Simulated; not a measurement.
# Electron transmission: alkanediamine-2 between two Ag chains

The transmission of alkanediamine-2 between two Ag chains, at zero bias (PBE). The grey steps count the channels that the perfect lead has open at each energy, the most that could pass. Both spins are treated alike.

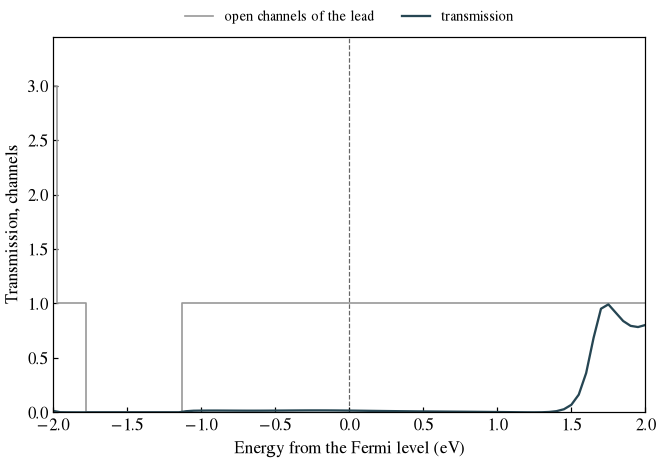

At the Fermi level the lead offers one channel for each spin, of which 0.0162 gets through. That makes a conductance of 0.0162 G₀ (G₀ = 2e²/h). Semilocal functionals put molecular levels too close to the Fermi level, which as a rule makes such conductances too large.

Unless a measurement is named, the values are calculated.

Cost of the run (SCF and transmission, PBE, Ag5H4CN, 22 atoms, k-mesh 1×1×3, cutoff 420 eV): 35 min of wall time on 2 threads of Intel Xeon at 2.50GHz (Skylake/Cascade Lake), shared host.
